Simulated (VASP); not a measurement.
# CeNi2As2: structure and properties in VASP, part 3 of 9

Wanted: the relaxed cell of CeNi2As2 and its properties. The start is a computed cell from the Materials Project.

VASP 6.6.1; PBEsol, DFT+U (Ce f 5 eV, Ni d 3 eV), spin-polarised from a ferromagnetic start; plane waves and PAW (Ce, Ni, As).

Still holding for the runs below: The magnetic state follows from one typed start and may not be the lowest. DFT+U on an f shell has many metastable occupations, and no search among them was made. A U on the itinerant d states of such a compound is hard to justify; it moves the bands at the Fermi level and favours large moments.

So far, moment of the cell, from the last line of the log (μB): step 2 (full relaxation (PBEsol + U)) 0.997. The relaxed cell has a = 4.050, c = 9.887 Å (conventional setting).

**3. Single point with fields (PBEsol + U)**

A single point on the relaxed cell gives a clean self-consistent state, with density, ELF and potential written out.

INCAR

```
SYSTEM = CeNi2As2
PREC = Accurate
ENCUT = 400
EDIFF = 1E-06
NELM = 150
ISMEAR = 1
SIGMA = 0.2
LREAL = .FALSE.
ALGO = Normal
GGA = PS
NBANDS = 29
ISPIN = 2
MAGMOM = 1 1 1 0 0
LDAU = .TRUE.
LDAUTYPE = 2
LDAUL = 3 2 -1
LDAUU = 5 3 0
LDAUJ = 0 0 0
LDAUPRINT = 1
LASPH = .TRUE.
LMAXMIX = 6
AMIX = 0.2
BMIX = 1E-04
AMIX_MAG = 0.8
BMIX_MAG = 1E-04
LORBIT = 11
LWAVE = .FALSE.
LCHARG = .TRUE.
ISIF = 2
LELF = .TRUE.
LVHAR = .TRUE.
```

POSCAR

```
CeNi2As2
1.0
   -2.0248579945      2.0248579945      4.9433557279
    2.0248579945     -2.0248579945      4.9433557279
    2.0248579945      2.0248579945     -4.9433557279
Ce Ni As
1 2 2
Direct
    0.0000000000      0.0000000000      0.0000000000
    0.2500000000      0.7500000000      0.5000000000
    0.7500000000      0.2500000000      0.5000000000
    0.6344975055      0.6344975055      0.0000000000
    0.3655024945      0.3655024945      0.0000000000
```

KPOINTS

```
Automatic mesh
0
Gamma
9 9 9
0 0 0
```

The projector-augmented-wave data sets are Ce, Ni and As (PBE family, release 64).

Started as:

```bash
> mpirun -np 4 vasp_std
```

Output:

```text
[banner, memory and clock lines left out]
running    4 mpi-ranks, on    1 nodes
 distrk:  each k-point on    4 cores,    1 groups
 distr:  one band on    1 cores,    4 groups

 POSCAR found type information on POSCAR CeNiAs
 POSCAR found :  3 types and       5 ions
 [... a notice as in an earlier step ...]

 LDA part: xc-table for (Slater+PW92), standard interpolation
|                                                                             |
|           W    W    AA    RRRRR   N    N  II  N    N   GGGG   !!!           |
|           W    W   A  A   R    R  NN   N  II  NN   N  G    G  !!!           |
|           W    W  A    A  R    R  N N  N  II  N N  N  G       !!!           |
|           W WW W  AAAAAA  RRRRR   N  N N  II  N  N N  G  GGG   !            |
|           WW  WW  A    A  R   R   N   NN  II  N   NN  G    G                |
|           W    W  A    A  R    R  N    N  II  N    N   GGGG   !!!           |
|                                                                             |
|     The number of bands has been changed from the values supplied in        |
|     The orbitals not found in the WAVECAR file will be initialized with     |
|     random numbers, which is usually adequate. For correlated               |
|     calculations, however, you should redo the groundstate calculation.     |
|     I found NBANDS = 29. Now, NBANDS = 32.                                  |
|                                                                             |

 POSCAR, INCAR and KPOINTS ok, starting setup
 FFT: planning ... GRIDC
 FFT: planning ... GRID_SOFT
 FFT: planning ... GRID
 WAVECAR not read
 entering main loop
       N       E                     dE             d eps       ncg     rms          rms(c)
DAV:   1     0.301897983965E+03    0.30190E+03   -0.14538E+04  9616   0.130E+03
DAV:   2     0.975252762380E+01   -0.29215E+03   -0.26455E+03 10064   0.279E+02
DAV:   3    -0.282482075728E+02   -0.38001E+02   -0.36604E+02 11400   0.119E+02
DAV:   4    -0.297559151139E+02   -0.15077E+01   -0.14907E+01 13608   0.223E+01
DAV:   5    -0.298925041316E+02   -0.13659E+00   -0.13648E+00 17032   0.520E+00    0.173E+01
DAV:   6    -0.278688347828E+02    0.20237E+01   -0.11857E+01 13304   0.374E+01    0.999E+00
DAV:   7    -0.283702081256E+02   -0.50137E+00   -0.69210E+00 15760   0.228E+01    0.160E+01
DAV:   8    -0.277328856548E+02    0.63732E+00   -0.32142E+00 15408   0.207E+01    0.647E+00
DAV:   9    -0.277617014165E+02   -0.28816E-01   -0.15921E+00 14560   0.821E+00    0.559E+00
DAV:  10    -0.281576510528E+02   -0.39595E+00   -0.60793E-01 13936   0.263E+00    0.644E+00
DAV:  11    -0.283468840408E+02   -0.18923E+00   -0.61291E-02 14960   0.164E+00    0.570E+00
DAV:  12    -0.287588859168E+02   -0.41200E+00   -0.33265E-01 13672   0.476E+00    0.325E+00
DAV:  13    -0.287745170638E+02   -0.15631E-01   -0.12153E-01 14656   0.311E+00    0.241E+00
DAV:  14    -0.287999220312E+02   -0.25405E-01   -0.13411E-01 14784   0.272E+00    0.112E+00
DAV:  15    -0.287853232596E+02    0.14599E-01   -0.49795E-02 15360   0.143E+00    0.658E-01
DAV:  16    -0.287736737380E+02    0.11650E-01   -0.21171E-02 15512   0.127E+00    0.353E-01
DAV:  17    -0.287691431839E+02    0.45306E-02   -0.30169E-02 14240   0.139E+00    0.155E-01
DAV:  18    -0.287703094511E+02   -0.11663E-02   -0.65127E-03 16864   0.394E-01    0.163E-01
DAV:  19    -0.287701411381E+02    0.16831E-03   -0.57327E-04 14184   0.181E-01    0.111E-01
DAV:  20    -0.287700821247E+02    0.59013E-04   -0.25523E-04 15976   0.127E-01    0.907E-02
DAV:  21    -0.287700808584E+02    0.12663E-05   -0.71278E-05 15376   0.738E-02    0.677E-02
DAV:  22    -0.287700206685E+02    0.60190E-04   -0.73808E-05 14512   0.672E-02    0.461E-02
DAV:  23    -0.287699825359E+02    0.38133E-04   -0.81357E-05 16792   0.690E-02    0.213E-02
DAV:  24    -0.287699779559E+02    0.45800E-05   -0.12790E-05 14456   0.224E-02    0.152E-02
DAV:  25    -0.287699737839E+02    0.41720E-05   -0.51879E-06 12920   0.175E-02    0.101E-02
DAV:  26    -0.287699725180E+02    0.12659E-05   -0.17374E-06 10664   0.897E-03    0.820E-03
DAV:  27    -0.287699712191E+02    0.12989E-05   -0.27998E-06 13376   0.112E-02    0.456E-03
DAV:  28    -0.287699707566E+02    0.46243E-06   -0.31762E-06 13024   0.121E-02
   1 F= -.28769971E+02 E0= -.28770320E+02  d E =0.104720E-02  mag=     0.9967
```

It took 2.6 min on 4 MPI ranks of Intel Xeon Platinum 8488C (Sapphire Rapids), shared host; peak memory 1 GiB.

Parts of OUTCAR (step 3):

```text
  LATTYP: Found a body centered tetragonal cell.
 ALAT       =     4.0497159890
 C/A-ratio  =     2.4413345239

The static configuration has the point symmetry D_4h.

 Found     75 irreducible k-points:

   k-points           NKPTS =     75   k-points in BZ     NKDIM =     75   number of bands    NBANDS=     32

   ENCUT  =  400.0 eV  29.40 Ry    5.42 a.u.   9.32  9.32  9.32*2*pi/ulx,y,z

   NELECT =      42.0000    total number of electrons

atom =   1  type =  1  l = 3

 onsite density matrix

spin component  1

  0.0057  0.0000 -0.0017 -0.0000 -0.0000  0.0000  0.0000
  0.0000  0.9644 -0.0000 -0.0000  0.0000  0.0000  0.0000
 -0.0017 -0.0000  0.0073  0.0000  0.0000  0.0000  0.0000
 -0.0000 -0.0000  0.0000  0.0070  0.0000  0.0000  0.0000
 -0.0000  0.0000  0.0000  0.0000  0.0073 -0.0000  0.0017
  0.0000  0.0000  0.0000  0.0000 -0.0000  0.0100 -0.0000
  0.0000  0.0000  0.0000  0.0000  0.0017 -0.0000  0.0057

spin component  2

  0.0051 -0.0000 -0.0015 -0.0000 -0.0000  0.0000  0.0000
 -0.0000  0.0071 -0.0000 -0.0000 -0.0000 -0.0000  0.0000
 -0.0015 -0.0000  0.0067  0.0000 -0.0000  0.0000  0.0000
 -0.0000 -0.0000  0.0000  0.0064  0.0000  0.0000  0.0000
 -0.0000 -0.0000 -0.0000  0.0000  0.0067 -0.0000  0.0015
  0.0000 -0.0000  0.0000  0.0000 -0.0000  0.0089 -0.0000
  0.0000  0.0000  0.0000  0.0000  0.0015 -0.0000  0.0051

 occupancies and eigenvectors

  o =  0.0042  v =  0.0000  0.0000  0.0000  0.0000  0.0000  0.0000  0.0000  0.3327  0.0000  0.2030 -0.0000  0.4797  0.0000 -0.7861      0.0000  0.0000  0.0000  0.0000  0.0000  0.0000  0.0000  0.0000  0.0000  0.0000  0.0000  0.0000  0.0000  0.0000
  o =  0.0042  v =  0.0000  0.0000  0.0000  0.0000  0.0000  0.0000  0.0000  0.7861  0.0000  0.4797 -0.0000 -0.2030 -0.0000  0.3327      0.0000  0.0000  0.0000  0.0000  0.0000  0.0000  0.0000  0.0000  0.0000  0.0000  0.0000  0.0000  0.0000  0.0000
  o =  0.0046  v = -0.0088  0.0000 -0.0056 -0.0000 -0.5352  0.0000  0.8446  0.0000  0.0000  0.0000  0.0000  0.0000  0.0000  0.0000      0.0000  0.0000  0.0000  0.0000  0.0000  0.0000  0.0000  0.0000  0.0000  0.0000  0.0000  0.0000  0.0000  0.0000
  o =  0.0046  v =  0.8446 -0.0000  0.5352 -0.0000 -0.0056 -0.0000  0.0088  0.0000  0.0000  0.0000  0.0000  0.0000  0.0000  0.0000      0.0000  0.0000  0.0000  0.0000  0.0000  0.0000  0.0000  0.0000  0.0000  0.0000  0.0000  0.0000  0.0000  0.0000
  o =  0.0064  v =  0.0000  0.0000  0.0000  0.0000  0.0000  0.0000  0.0000 -0.0000 -0.0000  0.0000 -1.0000  0.0000  0.0000  0.0000      0.0000  0.0000  0.0000  0.0000  0.0000  0.0000  0.0000  0.0000  0.0000  0.0000  0.0000  0.0000  0.0000  0.0000
  o =  0.0070  v =  0.0000 -0.0000  0.0000  1.0000 -0.0000 -0.0000 -0.0000  0.0000  0.0000  0.0000  0.0000  0.0000  0.0000  0.0000      0.0000  0.0000  0.0000  0.0000  0.0000  0.0000  0.0000  0.0000  0.0000  0.0000  0.0000  0.0000  0.0000  0.0000
  o =  0.0071  v =  0.0000  0.0000  0.0000  0.0000  0.0000  0.0000  0.0000 -0.0000 -1.0000  0.0000  0.0000  0.0000  0.0000  0.0000      0.0000  0.0000  0.0000  0.0000  0.0000  0.0000  0.0000  0.0000  0.0000  0.0000  0.0000  0.0000  0.0000  0.0000
  o =  0.0076  v =  0.0000  0.0000  0.0000  0.0000  0.0000  0.0000  0.0000 -0.5064 -0.0000  0.8300  0.0000 -0.1996 -0.0000 -0.1218      0.0000  0.0000  0.0000  0.0000  0.0000  0.0000  0.0000  0.0000  0.0000  0.0000  0.0000  0.0000  0.0000  0.0000
  o =  0.0076  v =  0.0000  0.0000  0.0000  0.0000  0.0000  0.0000  0.0000 -0.1218  0.0000  0.1996  0.0000  0.8300 -0.0000  0.5064      0.0000  0.0000  0.0000  0.0000  0.0000  0.0000  0.0000  0.0000  0.0000  0.0000  0.0000  0.0000  0.0000  0.0000
  o =  0.0084  v = -0.5353 -0.0000  0.8447 -0.0000  0.0000 -0.0000  0.0000  0.0000  0.0000  0.0000  0.0000  0.0000  0.0000  0.0000      0.0000  0.0000  0.0000  0.0000  0.0000  0.0000  0.0000  0.0000  0.0000  0.0000  0.0000  0.0000  0.0000  0.0000
  o =  0.0084  v =  0.0000 -0.0000 -0.0000  0.0000  0.8447  0.0000  0.5353  0.0000  0.0000  0.0000  0.0000  0.0000  0.0000  0.0000      0.0000  0.0000  0.0000  0.0000  0.0000  0.0000  0.0000  0.0000  0.0000  0.0000  0.0000  0.0000  0.0000  0.0000
  o =  0.0089  v =  0.0000  0.0000  0.0000  0.0000  0.0000  0.0000  0.0000  0.0000 -0.0000 -0.0000 -0.0000  0.0000 -1.0000 -0.0000      0.0000  0.0000  0.0000  0.0000  0.0000  0.0000  0.0000  0.0000  0.0000  0.0000  0.0000  0.0000  0.0000  0.0000
  o =  0.0100  v =  0.0000  0.0000 -0.0000 -0.0000  0.0000 -1.0000  0.0000  0.0000  0.0000  0.0000  0.0000  0.0000  0.0000  0.0000      0.0000  0.0000  0.0000  0.0000  0.0000  0.0000  0.0000  0.0000  0.0000  0.0000  0.0000  0.0000  0.0000  0.0000
  o =  0.9644  v =  0.0000 -1.0000  0.0000 -0.0000 -0.0000  0.0000 -0.0000  0.0000  0.0000  0.0000  0.0000  0.0000  0.0000  0.0000      0.0000  0.0000  0.0000  0.0000  0.0000  0.0000  0.0000  0.0000  0.0000  0.0000  0.0000  0.0000  0.0000  0.0000

atom =   2  type =  2  l = 2

 onsite density matrix

spin component  1

  0.9125  0.0000  0.0000  0.0000  0.0000
  0.0000  0.8569 -0.0000  0.0000  0.0000
  0.0000 -0.0000  0.8760 -0.0000 -0.0000
  0.0000  0.0000 -0.0000  0.8569 -0.0000
  0.0000  0.0000 -0.0000 -0.0000  0.8482

spin component  2

  0.9127  0.0000  0.0000  0.0000  0.0000
  0.0000  0.8566 -0.0000  0.0000  0.0000
  0.0000 -0.0000  0.8755 -0.0000 -0.0000
  0.0000  0.0000 -0.0000  0.8566 -0.0000
  0.0000  0.0000 -0.0000 -0.0000  0.8480

[...]
o =  0.9125  v =  1.0000  0.0000  0.0000  0.0000  0.0000  0.0000  0.0000  0.0000  0.0000  0.0000      0.0000  0.0000  0.0000  0.0000  0.0000  0.0000  0.0000  0.0000  0.0000  0.0000
  o =  0.9127  v =  0.0000  0.0000  0.0000  0.0000  0.0000  1.0000  0.0000  0.0000  0.0000  0.0000      0.0000  0.0000  0.0000  0.0000  0.0000  0.0000  0.0000  0.0000  0.0000  0.0000

atom =   3  type =  2  l = 2

 onsite density matrix

spin component  1

  0.9125 -0.0000  0.0000 -0.0000  0.0000
 -0.0000  0.8569  0.0000  0.0000  0.0000
  0.0000  0.0000  0.8760 -0.0000  0.0000
 -0.0000  0.0000 -0.0000  0.8569 -0.0000
  0.0000  0.0000  0.0000 -0.0000  0.8482

spin component  2

  0.9127 -0.0000  0.0000 -0.0000 -0.0000
 -0.0000  0.8566  0.0000  0.0000  0.0000
  0.0000  0.0000  0.8755 -0.0000  0.0000
 -0.0000  0.0000 -0.0000  0.8566 -0.0000
 -0.0000  0.0000  0.0000 -0.0000  0.8480

 occupancies and eigenvectors

  o =  0.8480  v =  0.0000  0.0000  0.0000  0.0000  0.0000  0.0000 -0.0000  0.0000  0.0000 -1.0000      0.0000  0.0000  0.0000  0.0000  0.0000  0.0000  0.0000  0.0000  0.0000  0.0000
  o =  0.8482  v =  0.0000  0.0000 -0.0000 -0.0000 -1.0000  0.0000  0.0000  0.0000  0.0000  0.0000      0.0000  0.0000  0.0000  0.0000  0.0000  0.0000  0.0000  0.0000  0.0000  0.0000
  o =  0.8566  v =  0.0000  0.0000  0.0000  0.0000  0.0000  0.0000 -0.8599 -0.0000 -0.5105 -0.0000      0.0000  0.0000  0.0000  0.0000  0.0000  0.0000  0.0000  0.0000  0.0000  0.0000
  o =  0.8566  v =  0.0000  0.0000  0.0000  0.0000  0.0000  0.0000 -0.5105  0.0000  0.8599  0.0000      0.0000  0.0000  0.0000  0.0000  0.0000  0.0000  0.0000  0.0000  0.0000  0.0000
  o =  0.8569  v =  0.0000 -0.7781 -0.0000 -0.6281 -0.0000  0.0000  0.0000  0.0000  0.0000  0.0000      0.0000  0.0000  0.0000  0.0000  0.0000  0.0000  0.0000  0.0000  0.0000  0.0000
  o =  0.8569  v =  0.0000  0.6281 -0.0000 -0.7781  0.0000  0.0000  0.0000  0.0000  0.0000  0.0000      0.0000  0.0000  0.0000  0.0000  0.0000  0.0000  0.0000  0.0000  0.0000  0.0000
  o =  0.8755  v =  0.0000  0.0000  0.0000  0.0000  0.0000  0.0000  0.0000 -1.0000  0.0000 -0.0000      0.0000  0.0000  0.0000  0.0000  0.0000  0.0000  0.0000  0.0000  0.0000  0.0000
  o =  0.8760  v =  0.0000 -0.0000 -1.0000  0.0000  0.0000  0.0000  0.0000  0.0000  0.0000  0.0000      0.0000  0.0000  0.0000  0.0000  0.0000  0.0000  0.0000  0.0000  0.0000  0.0000
  o =  0.9125  v =  1.0000  0.0000  0.0000  0.0000  0.0000  0.0000  0.0000  0.0000  0.0000  0.0000      0.0000  0.0000  0.0000  0.0000  0.0000  0.0000  0.0000  0.0000  0.0000  0.0000
  o =  0.9127  v =  0.0000  0.0000  0.0000  0.0000  0.0000  1.0000  0.0000  0.0000  0.0000  0.0000      0.0000  0.0000  0.0000  0.0000  0.0000  0.0000  0.0000  0.0000  0.0000  0.0000

 E-fermi :   8.7958

 spin component 1
 k-point     1 :       0.0000    0.0000    0.0000
  band No.  band energies     occupation
    ...
     17       6.9533      1.00000
     18       6.9533      1.00000
     19       7.0446      1.00000
     20       7.4943      1.00000
     21       7.6893      1.00000
     22       9.3948     -0.00010
     23       9.3948     -0.00010
     24      11.0141     -0.00000
     25      11.5313     -0.00000
     26      11.7492     -0.00000
    ...

 k-point     2 :       0.1111    0.0000    0.0000
  band No.  band energies     occupation
    ...
     17       6.8934      1.00000
     18       6.9400      1.00000
     19       6.9832      1.00000
     20       7.6138      1.00000
     21       7.7058      1.00000
     22       9.1276     -0.02036
     23       9.3872     -0.00012
     24      11.2327     -0.00000
     25      11.7458     -0.00000
     26      11.7496     -0.00000
    ...

 k-point     3 :       0.2222    0.0000   -0.0000
  band No.  band energies     occupation
    ...
     18       6.9277      1.00000
     19       6.9344      1.00000
     20       7.7445      1.00000
     21       7.8924      1.00000
     22       8.7898      0.52502
     23       9.7221     -0.00000
     24      11.0206     -0.00000
     25      11.7113     -0.00000
     26      11.7891     -0.00000
     27      11.8287     -0.00000
    ...

 k-point     4 :       0.3333    0.0000    0.0000
  band No.  band energies     occupation
    ...
     17       6.6643      1.00000
     18       6.9461      1.00000
     19       6.9571      1.00000
     20       7.9774      1.00000
     21       7.9954      1.00000
     22       9.0049     -0.02924
     23      10.3954     -0.00000
     24      10.4676     -0.00000
     25      11.2858     -0.00000
     26      11.7779     -0.00000
    ...

  Total        0.0276296      0.0276296     -0.0288996      0.0000000      0.0000000     -0.0000000
  in kB        0.5460272      0.5460272     -0.5711259      0.0000000      0.0000000     -0.0000000
  external PRESSURE =       0.1736429 kB  Pullay stress =       0.0000000 kB

 POSITION                                       TOTAL-FORCE (eV/Angst)
 -----------------------------------------------------------------------------------
      0.00000      0.00000      0.00000        -0.000000     -0.000000      0.000000
      2.02486     -0.00000      2.47168        -0.000000     -0.000000      0.000000
     -0.00000      2.02486      2.47168        -0.000000     -0.000000     -0.000000
      0.00000      0.00000      6.27309         0.000000      0.000000      0.006332
      0.00000      0.00000      3.61362         0.000000      0.000000     -0.006332
 -----------------------------------------------------------------------------------
    total drift:                                0.000000     -0.000000     -0.000000

  FREE ENERGIE OF THE ION-ELECTRON SYSTEM (eV)
  ---------------------------------------------------
  free  energy   TOTEN  =       -28.7699707566 eV

  energy  without entropy=      -28.7710179561  energy(sigma->0) =      -28.77031982

 total charge
# of ion       s       p       d       f       tot
--------------------------------------------------
    1        2.001   5.700   0.862   1.049   9.611
    2        0.440   0.511   8.666   0.000   9.617
    3        0.440   0.511   8.666   0.000   9.617
    4        1.202   1.543   0.094   0.000   2.839
    5        1.202   1.543   0.094   0.000   2.839
--------------------------------------------------
tot          5.285   9.808  18.381   1.049  34.523

[... 4 parts as in an earlier step ...]

[... 11 further parts left out ...]
```

With spin, VASP writes an ELF for each channel.

This step gave:

```
SCF cycles                                        : 28
bands                                             : 32
pressure                                          : 0.01736 GPa
moment of the cell, from the last line of the log : 0.9967 μB
```

Valence electrons inside each PAW sphere by angular momentum. Sphere charges, by row:

| atom | s (e) | p (e) | d (e) | f (e) | tot (e) |
| --- | --- | --- | --- | --- | --- |
| Ce1 | 2.001 | 5.7 | 0.862 | 1.049 | 9.611 |
| Ni2 | 0.44 | 0.511 | 8.666 | 0 | 9.617 |
| Ni3 | 0.44 | 0.511 | 8.666 | 0 | 9.617 |
| As4 | 1.202 | 1.543 | 0.094 | 0 | 2.839 |
| As5 | 1.202 | 1.543 | 0.094 | 0 | 2.839 |

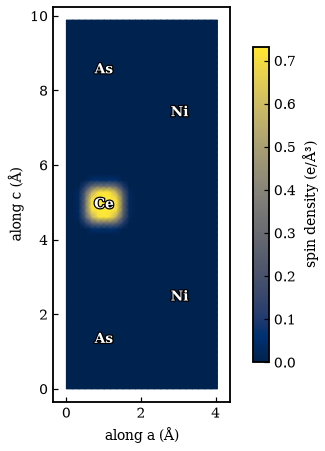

Spin density in the ac plane of the conventional cell at fractional y = 0.000, with atoms of Ce and Ni and As within 0.2 Å of it. The map starts off the cell's origin, so that atoms lie inside it.

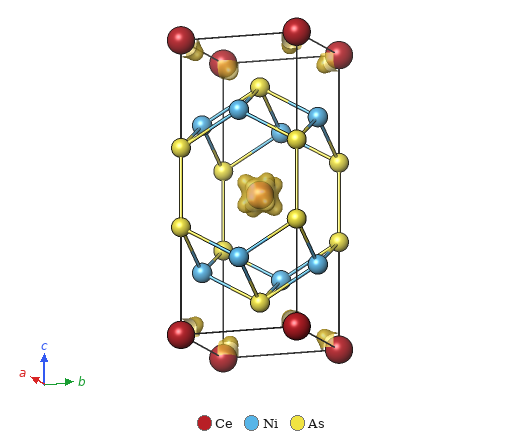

Surface of spin density = 0.23 e/Å³, which holds about 70 % of the integral of its size.

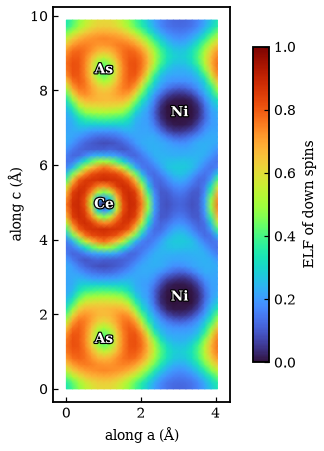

ELF of down spins in the ac plane of the conventional cell at fractional y = 0.000, with atoms of Ce and Ni and As within 0.2 Å of it. It is the smooth field of the valence electrons, not physical close to the nuclei. The map starts off the cell's origin, so that atoms lie inside it.

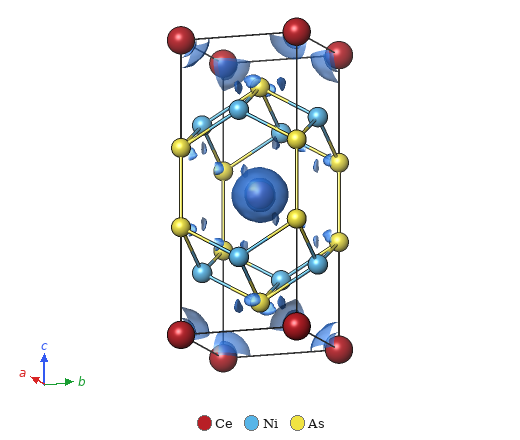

Surface of ELF of down spins = 0.81.

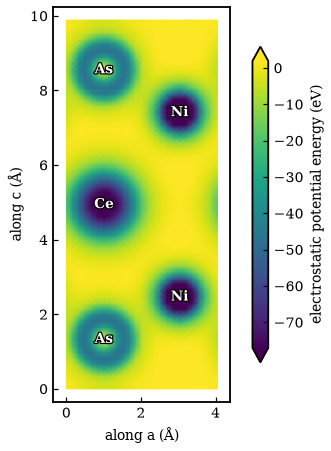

Electrostatic potential energy in the ac plane of the conventional cell at fractional y = 0.000, with atoms of Ce and Ni and As within 0.2 Å of it. With pseudopotentials it is smooth inside the atoms' cores, unlike the true potential. The map starts off the cell's origin, so that atoms lie inside it.

In this run the pressure is 0.02 GPa, small enough to go on.

[end of part 3 of 9]

[Lines on the potential files, build, host, timing and source positions are cut from VASP's logs without a mark.]

[Logs are printed without paths, hosts, clocks, repeated set-up lines and the standing remarks that a program may print on its own settings, such as how far it seeks lower states.]

[Hosts, paths, dates, database ids (printed as entryN), source tags and the programs' standing remarks are cut or masked in the printed files.]

[A measured line is paired with the nearest computed mode of its activity, which favours agreement.]

[In band tables of VASP the shares of atoms and orbitals are scaled to a sum of 1 inside the atoms' spheres.]
